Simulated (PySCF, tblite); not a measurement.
# C3H8O, a complex of two parts: NMR shifts, interaction energy, spin-spin couplings and core binding energies

Wanted: the NMR shifts, interaction energy, spin-spin couplings and core binding energies for `CO` with `C=C`.

Programs: tblite 0.8.0 and PySCF 2.14.0. All values are calculated, for the isolated system unless a continuum is named. Atoms count from 0, parts from 1.

### 1 Starting point

12 atoms, charge 0, multiplicity 1; geometry: rigid parts in contact. Parts: 1 = atoms 0–5, `CO`, charge 0; 2 = atoms 6–11, `C=C`, charge 0.

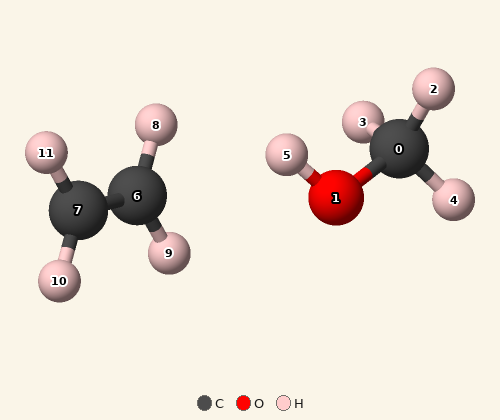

The starting geometry (carbon dark grey, oxygen red, hydrogen pink), atoms numbered.

### 2 Bringing the parts together with GFN2-xTB

Job settings and geometry (Å):

```
{"job": {"kind": "dock", "xc": "GFN2-xTB", "basis": "xTB"}, "charge": 0, "multiplicity": 1, "parts": [{"atoms": "0-5", "charge": 0, "multiplicity": 1}, {"atoms": "6-11", "charge": 0, "multiplicity": 1}]}
C     -0.362617    -0.010564     0.014210
O      0.913117     0.571190    -0.094471
H     -0.493465    -0.525346     0.972301
H     -0.555698    -0.718191    -0.799279
H     -1.081171     0.804420    -0.049856
H      1.579833    -0.121509    -0.042905
C      2.794865    -0.385676    -1.986965
C      4.078717    -0.192670    -1.769757
H      2.302148    -1.305384    -1.716545
H      2.173174     0.365691    -2.445705
H      4.573253     0.726627    -2.038137
H      4.698807    -0.945899    -1.312082
```

With the program's defaults for keys left out, this is: GFN2-xTB search for minima from random contacts, gas phase.

Started as:

```bash
> OMP_NUM_THREADS=1 python cluster_run.py task.json out
```

This one command runs all jobs of the session in turn.

The program printed:

```text
step      E/eV     max force
  0    -394.49068    0.239
  1    -394.49181    0.146
  2    -394.49390    0.154
  3    -394.49808    0.256
  4    -394.50196    0.269
  5    -394.50588    0.189
  6    -394.50986    0.178
  7    -394.51546    0.282
  8    -394.52129    0.319
  9    -394.52519    0.201
 10    -394.52741    0.105
 11    -394.52923    0.116
 12    -394.53127    0.179
 13    -394.53323    0.152
 14    -394.53438    0.078
 15    -394.53498    0.068
 16    -394.53551    0.082
 17    -394.53604    0.086
 18    -394.53646    0.057
 19    -394.53672    0.046
 20    -394.53694    0.047
 21    -394.53724    0.063
 22    -394.53774    0.076
 23    -394.53847    0.083
 24    -394.53932    0.079
 25    -394.54000    0.062
 26    -394.54044    0.060
 27    -394.54078    0.058
 28    -394.54104    0.037
 29    -394.54119    0.033
 30    -394.54130    0.025
 31    -394.54141    0.032
 32    -394.54152    0.036
 33    -394.54163    0.028
 34    -394.54172    0.024
 35    -394.54181    0.027
 36    -394.54194    0.036
 37    -394.54211    0.045
 38    -394.54231    0.048
 39    -394.54255    0.045
 40    -394.54286    0.059
 41    -394.54339    0.082
 42    -394.54428    0.115
 43    -394.54565    0.136
 44    -394.54729    0.132
 45    -394.54696    0.259
 46    -394.55020    0.165
 47    -394.55178    0.119
 48    -394.55373    0.087
 49    -394.55422    0.174
 50    -394.55466    0.057
 51    -394.55492    0.045
 52    -394.55567    0.068
 53    -394.55651    0.088
 54    -394.55707    0.061
 55    -394.55736    0.058
 56    -394.55755    0.054
 57    -394.55785    0.045
 58    -394.55803    0.037
 59    -394.55815    0.037
 60    -394.55822    0.029
 61    -394.55831    0.027
 62    -394.55844    0.029
 63    -394.55856    0.038
 64    -394.55866    0.039
 65    -394.55873    0.029
 66    -394.55883    0.027
 67    -394.55894    0.024
 68    -394.55900    0.028
 69    -394.55906    0.029
 70    -394.55914    0.032
 71    -394.55935    0.047
 72    -394.55975    0.059
 73    -394.56021    0.117
 74    -394.56018    0.174
 75    -394.56144    0.149
 76    -394.56223    0.086
 77    -394.56436    0.179
 78    -394.56617    0.127
 79    -394.56830    0.176
 80    -394.56783    0.323
 81    -394.57103    0.175
 82    -394.57207    0.168
 83    -394.57371    0.128
 84    -394.57496    0.178
 85    -394.57670    0.085
 86    -394.57851    0.126
 87    -394.58030    0.105
 88    -394.57908    0.269
 89    -394.58167    0.079
 90    -394.58224    0.042
 91    -394.58211    0.198
 92    -394.58305    0.047
 93    -394.58328    0.048
 94    -394.58362    0.097
 95    -394.58385    0.042
 96    -394.58399    0.045
 97    -394.58417    0.038
 98    -394.58433    0.045
 99    -394.58458    0.050
100    -394.58498    0.052
101    -394.58515    0.080
102    -394.58531    0.086
103    -394.58555    0.034
104    -394.58565    0.031
105    -394.58574    0.018
106    -394.58578    0.014

distinct minima (kcal/mol above the one taken): 0.00 0.76 1.18 1.41
by PBE0-D3(BJ)/def2-SVP single points: 0.00 0.41 2.79 2.93
binding energy -2.122 kcal/mol
```

The steps of the relaxation:

| step | energy from step 0 (eV) | largest force (eV/Å) |
| --- | --- | --- |
| 0 | 0.0000 | 0.2396 |
| 4 | -0.0113 | 0.2693 |
| 8 | -0.0306 | 0.3195 |
| 12 | -0.0406 | 0.1790 |
| 16 | -0.0448 | 0.0822 |
| 20 | -0.0463 | 0.0476 |
| 24 | -0.0486 | 0.0789 |
| 28 | -0.0504 | 0.0370 |
| 32 | -0.0508 | 0.0351 |
| 36 | -0.0513 | 0.0361 |
| 40 | -0.0522 | 0.0592 |
| 44 | -0.0566 | 0.1319 |
| 48 | -0.0630 | 0.0873 |
| 52 | -0.0650 | 0.0671 |
| 56 | -0.0669 | 0.0538 |
| 60 | -0.0675 | 0.0284 |
| 64 | -0.0680 | 0.0389 |
| 68 | -0.0683 | 0.0276 |
| 72 | -0.0691 | 0.0586 |
| 76 | -0.0716 | 0.0862 |
| 80 | -0.0772 | 0.3229 |
| 84 | -0.0843 | 0.1780 |
| 88 | -0.0884 | 0.2688 |
| 92 | -0.0924 | 0.0474 |
| 96 | -0.0933 | 0.0457 |
| 100 | -0.0943 | 0.0525 |
| 104 | -0.0950 | 0.0309 |
| 106 | -0.0951 | 0.0144 |

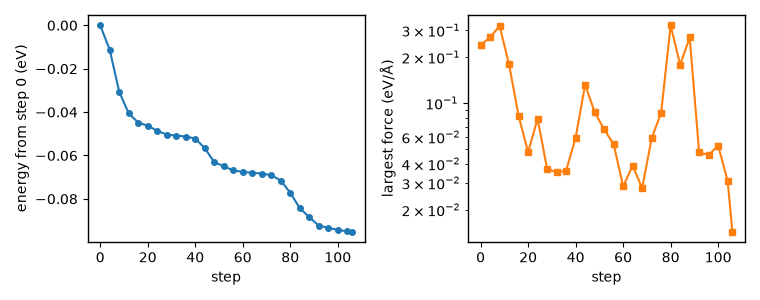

Energy and force, step by step.

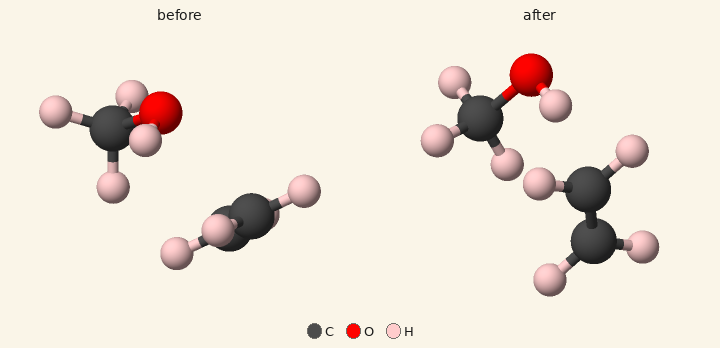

Before and after, at one scale.

Close pairs (by a distance rule), those that changed most:

| bond | before (Å) | after (Å) | change (Å) |
| --- | --- | --- | --- |
| O1–H5 | 0.963 | 0.967 | +0.004 |
| C0–O1 | 1.406 | 1.404 | -0.002 |
| C6–C7 | 1.316 | 1.319 | +0.002 |
| C7–H11 | 1.078 | 1.079 | +0.001 |
| C7–H10 | 1.078 | 1.079 | +0.001 |
| C0–H2 | 1.095 | 1.096 | +0.000 |
| C6–H9 | 1.078 | 1.078 | +0.000 |
| C0–H3 | 1.095 | 1.096 | +0.000 |

Contacts between the parts in the structure taken on (a selection, picked against the atoms' radii; other short pairs can be missing):

| atoms | distance (Å) | kind (by distance and angle) | angle (°) |
| --- | --- | --- | --- |
| H5···C7 | 2.27 | inside the van der Waals sum | – |

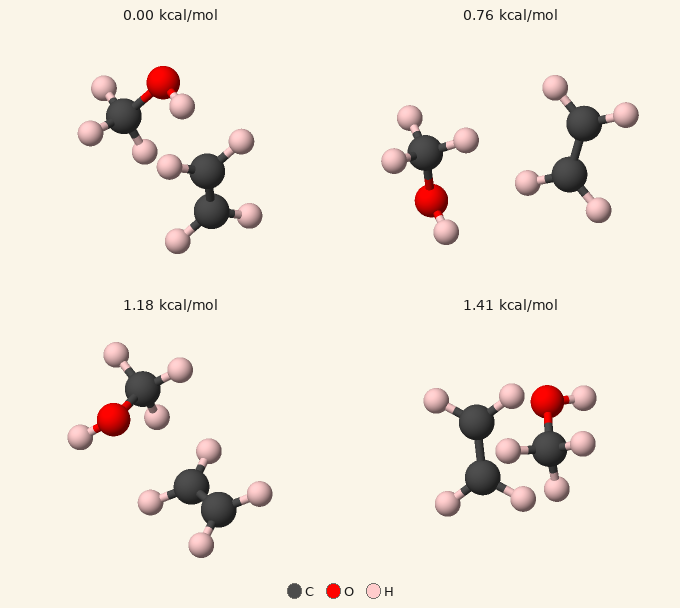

The minima found from 6 starts, with xTB energies counted from the lowest.

### 3 Relaxing the molecule at PBE0-D3(BJ)/def2-SVPD

Job settings and geometry (Å):

```
{"job": {"xc": "PBE0", "basis": "def2-SVPD", "d3": "d3bj", "grid": 2, "kind": "geom", "shake": 0.01}, "charge": 0, "multiplicity": 1, "parts": [{"atoms": "0-5", "charge": 0, "multiplicity": 1}, {"atoms": "6-11", "charge": 0, "multiplicity": 1}]}
C      0.040260    -0.056189     0.039957
O      0.943509     1.011313     0.146004
H      0.389032    -0.967221     0.447312
H     -0.237184    -0.204399    -1.009501
H     -0.863458     0.264702     0.589784
H      1.736032     0.787408    -0.359548
C      2.715643    -0.649029    -2.337060
C      3.514836    -0.213409    -1.380162
H      2.298350    -1.640182    -2.321374
H      2.422879    -0.022163    -3.158037
H      3.908237     0.772596    -1.368246
H      3.791319    -0.848321    -0.541323
```

The program printed:

```text
step   0  E = -193.94901929  max force = 0.037270
step   1  E = -193.95268715  max force = 0.002552
step   2  E = -193.95273887  max force = 0.000472
step   3  E = -193.95275895  max force = 0.000650
step   4  E = -193.95279470  max force = 0.001268
step   5  E = -193.95282367  max force = 0.000570
step   6  E = -193.95284121  max force = 0.000356
step   7  E = -193.95285937  max force = 0.000504
step   8  E = -193.95286710  max force = 0.000401
optimisation converged
```

Run time: 79 s. Hardware: 1 thread of Intel Xeon Platinum 8259CL at 2.50GHz, shared host; peak memory 0.69 GiB.

Relaxation path:

| step | energy from step 0 (eV) | largest force component (eV/Å) |
| --- | --- | --- |
| 0 | 0.0000 | 1.9165 |
| 1 | -0.0998 | 0.1312 |
| 2 | -0.1012 | 0.0243 |
| 3 | -0.1018 | 0.0334 |
| 4 | -0.1027 | 0.0652 |
| 5 | -0.1035 | 0.0293 |
| 6 | -0.1040 | 0.0183 |
| 7 | -0.1045 | 0.0259 |
| 8 | -0.1047 | 0.0206 |

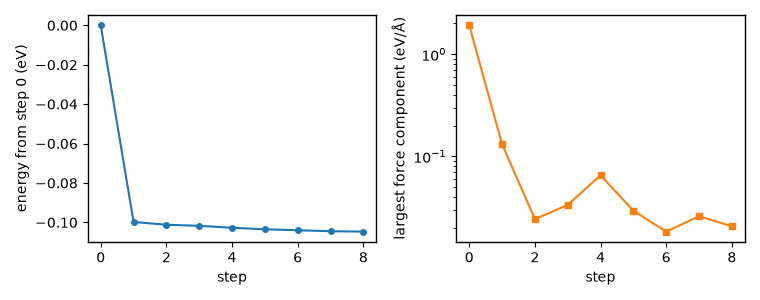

Energy and force, step by step.

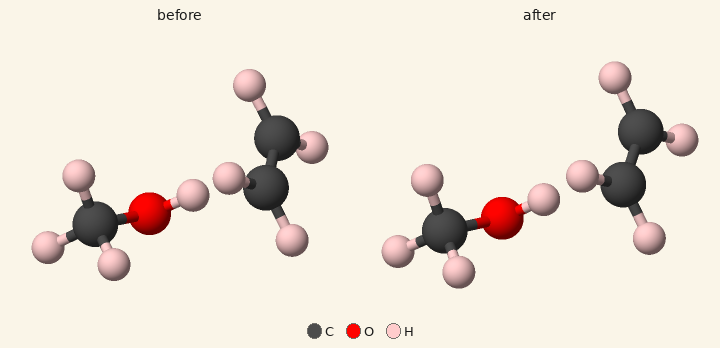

The geometry before (left) and after (right).

Close pairs (by a distance rule), those that changed most:

| bond | before (Å) | after (Å) | change (Å) |
| --- | --- | --- | --- |
| C0–H2 | 1.057 | 1.105 | +0.048 |
| C7–H10 | 1.062 | 1.093 | +0.031 |
| C6–H9 | 1.074 | 1.092 | +0.019 |
| C6–H8 | 1.076 | 1.093 | +0.017 |
| C6–C7 | 1.321 | 1.333 | +0.013 |
| C0–H3 | 1.096 | 1.105 | +0.009 |
| C0–H4 | 1.105 | 1.098 | -0.008 |
| C7–H11 | 1.088 | 1.092 | +0.005 |

The end geometry stands in the next job.

| at the end point | value |
| --- | --- |
| point group (found at 0.08 Å tolerance) | C1 |
| rotational constants (GHz, main isotopes) | 13.878, 2.569, 2.346 |
| dipole moment (D) | 2.04 |

Contacts at the end point (a selection, picked against the atoms' radii; other short pairs can be missing):

| atoms | distance (Å) | kind (by distance and angle) | angle (°) |
| --- | --- | --- | --- |
| H5···C7 | 2.43 | inside the van der Waals sum | – |

Against the parts relaxed at this level the binding energy is -3.96 kcal/mol, without counterpoise.

### 4 Nuclear shieldings: PBE0/pcSseg-2

Job settings and geometry (Å):

```
{"job": {"kind": "nmr", "xc": "PBE0", "basis": "pcSseg-2"}, "charge": 0, "multiplicity": 1, "parts": [{"atoms": "0-5", "charge": 0, "multiplicity": 1}, {"atoms": "6-11", "charge": 0, "multiplicity": 1}]}
C     -0.119591    -0.080558     0.005305
O      0.849529     0.931124     0.056921
H      0.241487    -1.032802     0.434461
H     -0.471921    -0.275226    -1.023754
H     -0.979843     0.252803     0.599980
H      1.617703     0.651297    -0.453754
C      2.789824    -0.560631    -2.250237
C      3.714377    -0.175191    -1.370468
H      2.308388    -1.539298    -2.183537
H      2.482095     0.084297    -3.076578
H      4.200436     0.800706    -1.443475
H      4.026891    -0.821627    -0.547299
```

Level: GIAO PBE0/pcSseg-2 NMR shielding, non-relativistic, gas phase.

The program printed:

```text
coarse grid: 9304 points
cycle   1  E = -194.0779433261  dE =  5.795e-02  |g| = 6.460e-01  |ddm| = 2.032e+00
cycle   2  E = -193.9968331228  dE =  8.111e-02  |g| = 9.334e-01  |ddm| = 1.026e+00
cycle   3  E = -194.1572721764  dE = -1.604e-01  |g| = 8.170e-02  |ddm| = 6.764e-01
cycle   4  E = -194.1584617391  dE = -1.190e-03  |g| = 2.881e-02  |ddm| = 5.306e-02
cycle   5  E = -194.1586601455  dE = -1.984e-04  |g| = 4.692e-03  |ddm| = 1.974e-02
cycle   6  E = -194.1586636527  dE = -3.507e-06  |g| = 1.933e-03  |ddm| = 3.264e-03
final grid: 87808 points
cycle   7  E = -194.1567967707  dE = -7.933e-05  |g| = 8.696e-03  |ddm| = 2.801e-02
cycle   8  E = -194.1567836464  dE =  1.312e-05  |g| = 1.171e-02  |ddm| = 1.014e-02
cycle   9  E = -194.1568132918  dE = -2.965e-05  |g| = 1.457e-03  |ddm| = 6.274e-03
cycle  10  E = -194.1568137813  dE = -4.895e-07  |g| = 2.504e-04  |ddm| = 9.716e-04
cycle  11  E = -194.1568137935  dE = -1.224e-08  |g| = 1.279e-04  |ddm| = 1.795e-04
cycle  12  E = -194.1568137969  dE = -3.359e-09  |g| = 2.368e-05  |ddm| = 7.759e-05
cycle  13  E = -194.1568137970  dE = -1.082e-10  |g| = 2.732e-06  |ddm| = 1.317e-05
converged SCF energy = -194.1568137970

GIAO shielding tensors (ppm)
atom      isotropic    diamagn.    paramagn.     s11        s22        s33       span
  0 C      132.015     242.684    -110.670    102.300    112.068    181.676     79.376
  1 O      320.531     386.897     -66.366    263.989    300.521    397.084    133.096
  2 H       27.960      32.682      -4.722     24.443     25.980     33.458      9.015
  3 H       28.011      32.692      -4.682     24.500     26.139     33.393      8.893
  4 H       27.991      30.793      -2.802     24.743     26.018     33.213      8.470
  5 H       30.324      36.930      -6.606     18.154     24.742     48.075     29.921
  6 C       47.055     256.613    -209.557    -81.938     53.502    169.601    251.539
  7 C       46.379     255.089    -208.710    -83.410     52.823    169.723    253.133
  8 H       25.170      32.696      -7.526     21.570     26.314     27.625      6.055
  9 H       25.290      30.731      -5.441     21.943     26.043     27.884      5.942
 10 H       25.270      29.110      -3.840     21.836     25.747     28.227      6.391
 11 H       25.274      31.243      -5.969     21.764     25.738     28.321      6.558

== part 1 alone, relaxed ==
coarse grid: 4656 points
cycle   1  E = -115.5792109715  dE =  5.973e-02  |g| = 5.916e-01  |ddm| = 1.404e+00
cycle   2  E = -115.5017843571  dE =  7.743e-02  |g| = 8.861e-01  |ddm| = 7.491e-01
cycle   3  E = -115.6422949973  dE = -1.405e-01  |g| = 4.734e-02  |ddm| = 4.667e-01
cycle   4  E = -115.6426447157  dE = -3.497e-04  |g| = 1.725e-02  |ddm| = 2.506e-02
cycle   5  E = -115.6427080897  dE = -6.337e-05  |g| = 5.028e-03  |ddm| = 1.154e-02
cycle   6  E = -115.6427134042  dE = -5.314e-06  |g| = 3.279e-04  |ddm| = 2.537e-03
final grid: 43904 points
cycle   7  E = -115.6398047323  dE = -4.306e-05  |g| = 6.427e-03  |ddm| = 1.452e-02
cycle   8  E = -115.6397993986  dE =  5.334e-06  |g| = 8.454e-03  |ddm| = 6.144e-03
cycle   9  E = -115.6398127666  dE = -1.337e-05  |g| = 7.630e-04  |ddm| = 3.534e-03
cycle  10  E = -115.6398128728  dE = -1.062e-07  |g| = 1.820e-04  |ddm| = 4.685e-04
cycle  11  E = -115.6398128794  dE = -6.628e-09  |g| = 1.697e-05  |ddm| = 9.838e-05
cycle  12  E = -115.6398128795  dE = -4.343e-11  |g| = 1.757e-06  |ddm| = 1.049e-05
converged SCF energy = -115.6398128795

GIAO shielding tensors (ppm)
atom      isotropic    diamagn.    paramagn.     s11        s22        s33       span
  0 C      129.937     238.570    -108.632     99.879    107.748    182.185     82.306
  1 O      328.360     382.674     -54.314    286.809    303.345    394.927    108.118
  2 H       27.719      29.120      -1.401     23.947     25.920     33.291      9.344
  3 H       27.719      29.125      -1.406     23.945     25.921     33.291      9.346
  4 H       27.856      28.472      -0.615     24.882     25.890     32.798      7.916
  5 H       31.775      31.245       0.530     22.403     28.533     44.388     21.985

== part 2 alone, relaxed ==
coarse grid: 4656 points
cycle   1  E = -78.4917917332  dE = -1.276e-02  |g| = 2.744e-01  |ddm| = 1.468e+00
cycle   2  E = -78.4902983773  dE =  1.493e-03  |g| = 2.863e-01  |ddm| = 3.506e-01
cycle   3  E = -78.5121610794  dE = -2.186e-02  |g| = 5.457e-03  |ddm| = 1.783e-01
cycle   4  E = -78.5121703656  dE = -9.286e-06  |g| = 5.702e-04  |ddm| = 6.263e-03
final grid: 43904 points
cycle   5  E = -78.5133057107  dE = -3.785e-05  |g| = 4.538e-03  |ddm| = 1.908e-02
cycle   6  E = -78.5133053211  dE =  3.897e-07  |g| = 4.723e-03  |ddm| = 5.527e-03
cycle   7  E = -78.5133111590  dE = -5.838e-06  |g| = 8.322e-05  |ddm| = 2.915e-03
cycle   8  E = -78.5133111603  dE = -1.312e-09  |g| = 2.477e-05  |ddm| = 7.619e-05
cycle   9  E = -78.5133111604  dE = -9.140e-11  |g| = 1.051e-05  |ddm| = 1.904e-05
converged SCF energy = -78.5133111604

GIAO shielding tensors (ppm)
atom      isotropic    diamagn.    paramagn.     s11        s22        s33       span
  0 C       49.243     252.442    -203.199    -79.109     59.107    167.733    246.842
  1 C       49.249     252.443    -203.194    -79.112     59.123    167.736    246.848
  2 H       25.493      30.636      -5.143     22.569     25.414     28.496      5.926
  3 H       25.493      30.637      -5.144     22.569     25.413     28.496      5.927
  4 H       25.493      30.639      -5.146     22.568     25.413     28.498      5.930
  5 H       25.492      30.637      -5.145     22.568     25.414     28.495      5.927
```

It took 43 s on 1 thread of Intel Xeon Platinum 8259CL at 2.50GHz, shared host; peak memory 0.89 GiB.

No reference compound was run at this level, so shieldings alone are listed.

| atoms | environment | σ (ppm) |
| --- | --- | --- |
| C7 | carbon bonded to C, 2 H | 46.4 |
| C6 | carbon bonded to C, 2 H | 47.1 |
| C0 | carbon bonded to O, 3 H | 132.0 |
| H8 | hydrogen on a carbon bonded to C | 25.17 |
| H10 | hydrogen on a carbon bonded to C | 25.27 |
| H11 | hydrogen on a carbon bonded to C | 25.27 |
| H9 | hydrogen on a carbon bonded to C | 25.29 |
| H2 | hydrogen on a carbon bonded to O | 27.96 |
| H4 | hydrogen on a carbon bonded to O | 27.99 |
| H3 | hydrogen on a carbon bonded to O | 28.01 |
| H5 | hydrogen on an oxygen bonded to C | 30.32 |
| O1 | oxygen bonded to C, H | 320.5 |

Charges from the same density, by scheme (e):

| atoms | Mulliken | IAO | Hirshfeld | ESP fit |
| --- | --- | --- | --- | --- |
| C0 | 0.15 | -0.20 | -0.06 | 0.05 |
| O1 | -0.42 | -0.57 | -0.25 | -0.57 |
| C6 | -0.15 | -0.30 | -0.08 | -0.26 |
| C7 | -0.14 | -0.30 | -0.08 | -0.39 |

ESP fit charges:

| atom | value (e) |
| --- | --- |
| C0 | 0.05 |
| O1 | -0.57 |
| H2 | 0.03 |
| H3 | 0.01 |
| H4 | 0.08 |
| H5 | 0.36 |
| C6 | -0.26 |
| C7 | -0.39 |
| H8 | 0.15 |
| H9 | 0.16 |
| H10 | 0.19 |
| H11 | 0.19 |

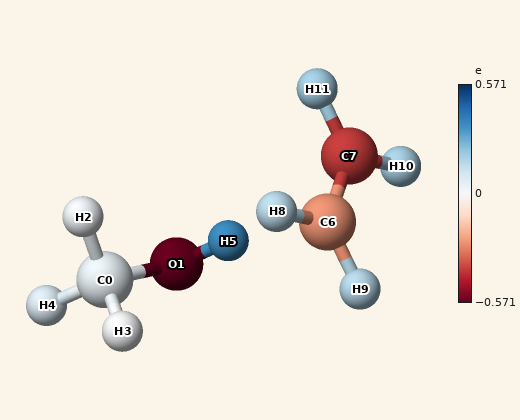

ESP fit charges, as colours on the atoms.

Mayer bond orders: C0–O1 0.93, C6–C7 1.90.

Against the parts alone, each relaxed by itself:

| atom | σ alone (ppm) | σ in the cluster | shift on binding (ppm) |
| --- | --- | --- | --- |
| O1 | 328.36 | 320.53 | +7.83 |
| C7 | 49.25 | 46.38 | +2.87 |
| C6 | 49.24 | 47.06 | +2.19 |
| C0 | 129.94 | 132.01 | -2.08 |
| H10 | 25.49 | 25.27 | +0.22 |
| H5 | 31.77 | 30.32 | +1.45 |
| H8 | 25.49 | 25.17 | +0.32 |
| H3 | 27.72 | 28.01 | -0.29 |
| H2 | 27.72 | 27.96 | -0.24 |

[end of part 1 of 3]
